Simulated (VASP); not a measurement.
# States at the surface and inside: Sc(101̄0)

A slab of 12 layers with Sc(101̄0) faces, relaxed. A PBE calculation by VASP (a plane-wave cutoff of 320 eV and 9 × 6 × 1 k-points). The curves give the density of states an atom of a layer. Energies come in steps of 0.2 eV.

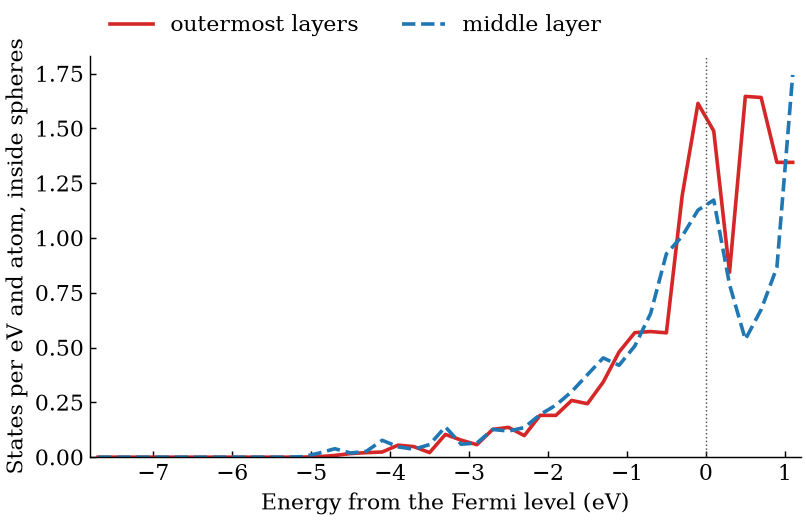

On average between 0 and 1 eV the outermost layers have 1.4 states per eV and atom, the middle layer 0.81.

Measured cost: 1.8 min on 4 MPI ranks of AMD EPYC 9R45 (Zen 5), shared host (VASP, SCF, PBE, Sc, 12 atoms, k-mesh 9×6×1, cutoff 320 eV).
